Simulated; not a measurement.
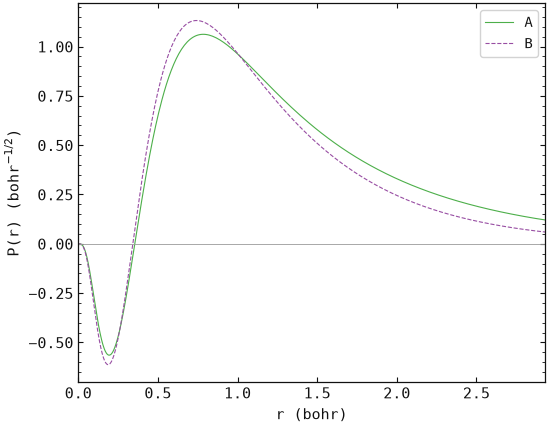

Two nuclei with the same 102 electrons, [Rn] 5f14 7s2, were computed: No; Rf²⁺. Theory: scalar-relativistic Kohn-Sham, LB94 model potential, spin-unpolarised, spherical densities, finite nucleus (computed with the in-house radial solver).

The plot shows P(r) = r R(r) of the 5f orbital in both runs (large components where relativistic).

### Which curve belongs to which run?

A is No (⟨r⟩ = 1.05 bohr, eigenvalue −11.6 eV); B is Rf²⁺ (⟨r⟩ = 0.931 bohr, eigenvalue −43.9 eV). The larger nuclear charge pulls the orbital in.

Timing: of two timed runs behind this, the shorter took 3.6 s of wall time and the longer 3.7 s, on one thread (processor not recorded).
